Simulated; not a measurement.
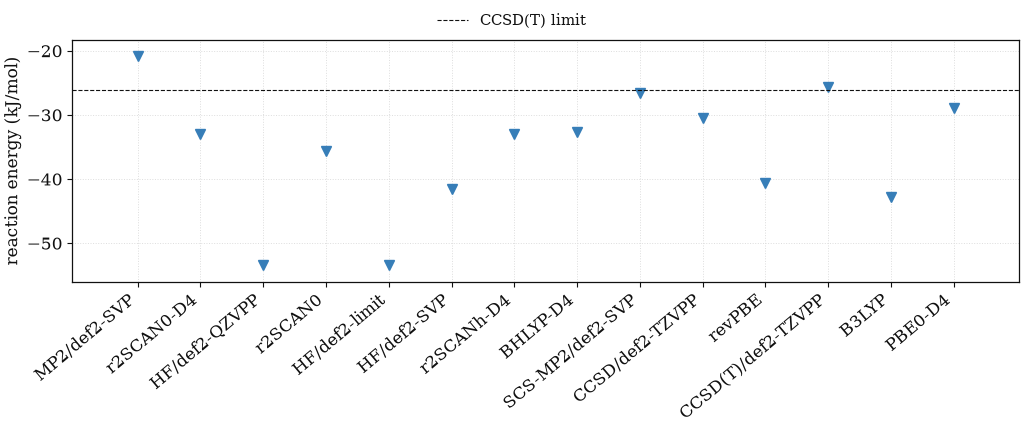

Electronic reaction energy of C₂H₇NOSn (C[N](C)[Sn][OH]) [singlet] + H₂O (O) → SnH₂O₂ ([OH][Sn][OH]) [singlet] + C₂H₇N (CNC) (SMILES in brackets) at several levels (functionals in def2-TZVPP unless a basis is named), isolated molecules at PBE0-D4 triple-zeta geometries, minima by their frequencies, no zero-point or thermal terms. The line is frozen-core CCSD(T) at the basis limit (MP2 extrapolated from triple and quadruple zeta, plus CCSD(T) less MP2 in a smaller set). No dispersion term is added to r2SCAN0, revPBE and B3LYP. The distance of MP2/def2-SVP, HF/def2-SVP, SCS-MP2/def2-SVP, CCSD/def2-TZVPP and CCSD(T)/def2-TZVPP to the limit includes basis error. Core potentials past Kr.

> What range do the values span, the line included?

From −53.5 kJ/mol (HF/def2-limit) to −20.9 kJ/mol (MP2/def2-SVP).

> What do zero-point energy and temperature add?

Zero-point change 8.3 kJ/mol; at 298.15 K and 1 bar the CCSD(T) limit plus thermal terms gives an enthalpy of reaction of −22.5 and a free energy of −24.8 kJ/mol (harmonic PBE0-D4 modes, ideal gas).

Note: outer-core shells are correlated without core-valence functions, which makes the correlated values less sure; spin-orbit coupling is left out, and with Sn it can shift these values; one conformer of each flexible molecule.
